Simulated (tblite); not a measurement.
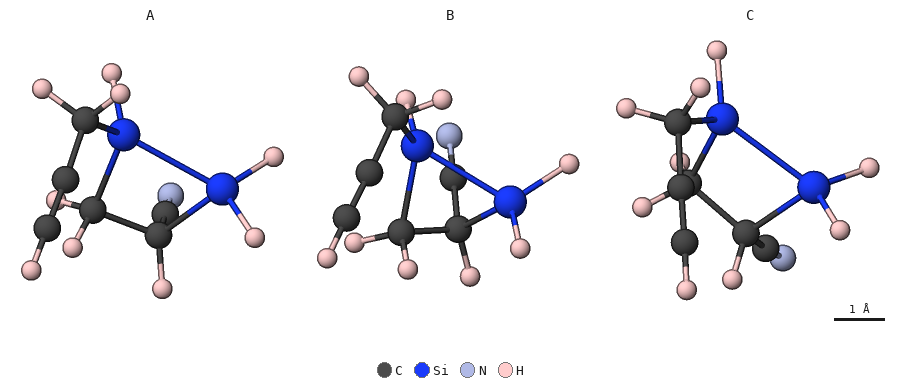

3 geometries from one relaxation of C6H9NSi2, in shuffled order. A ball-and-stick model, seen from a free direction.

Theory: GFN2-xTB geometry optimisation, gas phase in tblite 0.8.0. 

Put them in the order of the run, from the start to the converged end.

B, A, C. They are steps 0, 62, 162, at +1.788 eV, +0.051 eV relative to the last. After 162 geometry steps the energy has fallen by 1.788 eV. The atom that moves furthest after the best rigid fit is the N atom (2.58 Å). Largest moves by element: N 2.58 Å, H 2.12 Å, C 1.46 Å, Si 0.61 Å. Some distances before and after: C–Si 2.606 → 3.807 Å, C–Si 2.341 → 2.736 Å, C–Si 2.362 → 2.697 Å, Si–Si 2.205 → 2.333 Å. Among the angles between lasting bonds that change: C–C–Si 87.2° → 101.8°, Si–C–C 88.8° → 100.9°, C–Si–H 116.9° → 106.5°. Among other motions, torsion angles change about C–C by about 70°, C–Si by about 55°, Si–Si by about 50°. The run took 5.5 s on 1 thread of Intel(R) Xeon(R) Processor @ 2.50GHz, with other jobs on the host.
